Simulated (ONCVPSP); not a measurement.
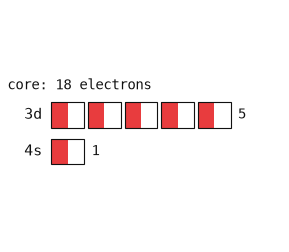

*The valence shells of the reference configuration: a box for each of the 2l + 1 orbitals, shaded by the share of the shell that is filled, with the electron count at the right.*

## Run report: Cr, pseudopotential generation

Chromium (Cr, Z = 24), core [Ar], reference valence 3d5 4s1, valence charge 6. Level asked for: ONCV potential, PBE, scalar-relativistic, made with ONCVPSP 4.0.1.

Input:
```
# ATOM AND REFERENCE CONFIGURATION
# atsym  z   nc   nv     iexc    psfile
  Cr 24.00    5    2        4      upf
#
#   n    l    f
    1    0    2.00
    2    0    2.00
    2    1    6.00
    3    0    2.00
    3    1    6.00
    3    2    5.00
    4    0    1.00
#
# PSEUDOPOTENTIAL AND OPTIMIZATION
# lmax
    3
#
#   l,   rc,      ep,       ncon, nbas, qcut
    0    2.35    0.00    5    9    2.30
    1    1.96    0.04    4    9    4.30
    2    2.20    0.00    4    8    6.90
    3    2.45    0.03    3    7    4.30
#
# LOCAL POTENTIAL
# lloc, lpopt,  rc(5),   dvloc0
    4    5    1.70    0.00
#
# VANDERBILT-KLEINMAN-BYLANDER PROJECTORs
# l, nproj, debl
    0    2    1.70
    1    3    1.50
    2    2    3.40
    3    2    0.40
#
# MODEL CORE CHARGE
# icmod, fcfact, rcfact
    0    0.00    0.00
#
# LOG DERIVATIVE ANALYSIS
# epsh1, epsh2, depsh
   -2.00    5.00    0.02
#
# OUTPUT GRID
# rlmax, drl
    6.00    0.01
#
# TEST CONFIGURATIONS
# ncnf
    4
# nvcnf
#   n    l    f
    2
    3    2    5.00
    4    0    0.00
#
    2
    3    2    4.00
    4    0    0.00
#
    2
    3    2    3.00
    4    0    0.00
#
    2
    3    2    5.00
    4    0    0.50
#
```

Run as:
```bash
oncvpsp.x < Cr.dat > Cr.out
```

Output (extracts):
```
ONCVPSP  (Optimized Norm-Conservinng Vanderbilt PSeudopotential)
scalar-relativistic version 4.0.1

#   n    l    f        energy (Ha)
    1    0    2.00    -2.1612152E+02
    2    0    2.00    -2.4517176E+01
    2    1    6.00    -2.0605301E+01
    3    0    2.00    -2.7191384E+00
    3    1    6.00    -1.6700090E+00
    3    2    5.00    -1.0706025E-01
    4    0    1.00    -1.4726729E-01

Reference configufation results
  iterations    45
  all-electron total energy (Ha)   -1.05052795D+03

Begin loop to  construct optimized pseudo wave functions
and semi-local pseudopoentials for all angular momenta

   Wellstate for l =  0  n =  6
     eigenvalue =   1.5527
     asymptotic potential =   2.0527
     half-point radius =  4.9538

Calculating optimized projector #   1

 for l=   0

    Fraction of norm inside rc  0.214594
    Optimizing pswf for qcut=   2.30 a_B^-1,  ecut=   2.63 Ha
    Residual kinetic energy error=  2.33D-03 Ha

    Energy error per electron        Cutoff
         Ha          eV             Ha
         0.01000     0.27211        1.66
         0.00100     0.02721        3.28
         0.00010     0.00272       13.02
         0.00001     0.00027       27.49

Calculating optimized projector #   2

 for l=   0

    Fraction of norm inside rc  0.141665
    Optimizing pswf for qcut=   2.30 a_B^-1,  ecut=   2.63 Ha
    Residual kinetic energy error=  1.12D-01 Ha

    Energy error per electron        Cutoff
         Ha          eV             Ha
         0.01000     0.27211        6.65
         0.00100     0.02721       40.67
         0.00010     0.00272       52.32
         0.00001     0.00027       57.98

   Wellstate for l =  1  n =  4
     eigenvalue =   0.0400
     asymptotic potential =   0.5400
     half-point radius =  6.3089

   Wellstate for l =  1  n =  5
     eigenvalue =   1.5400
     asymptotic potential =   2.0400
     half-point radius =  3.6007

   Wellstate for l =  1  n =  6
     eigenvalue =   3.0400
     asymptotic potential =   3.5400
     half-point radius =  3.7599

Calculating optimized projector #   1

 for l=   1

    Fraction of norm inside rc  0.068763
    Optimizing pswf for qcut=   4.30 a_B^-1,  ecut=   9.25 Ha

optimize: ERROR ps0norm > uunorm, code will stop
```

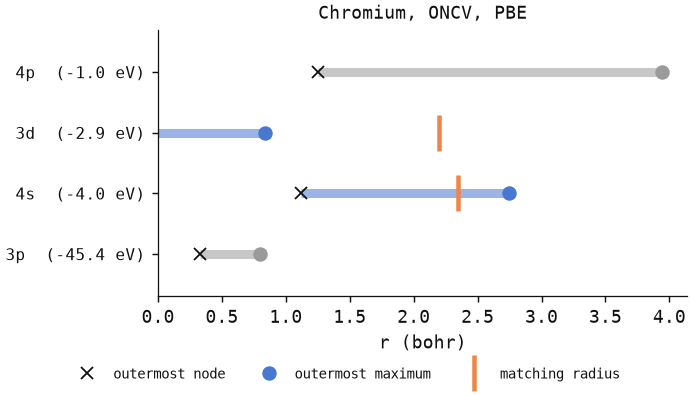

*Outer shells of the all-electron reference atom: each bar runs from the outermost node (or the nucleus) to the outermost maximum of u(r); the tick is the radius chosen for the pseudo-wave. Shells without a tick have no pseudo-wave of their own. Levels, nodes and maxima are from ld1.x, scalar-relativistic.*

- Radii against the shells: 4s: 2.35 bohr, between node and maximum; 3d: 2.20 bohr, outside the maximum.

Outcome:

```tsv
quantity	value
outcome	ended with an error
hardware	1 CPU thread, shared host
wall time	0.96 s
```

Diagnosis:

The generator stopped with the message “optimize: ERROR ps0norm > uunorm, code will stop”. In words: the continuity conditions at rc already need more norm inside rc than the all-electron wave has, so norm conservation cannot be met. It was at work on the p channel when it stopped.
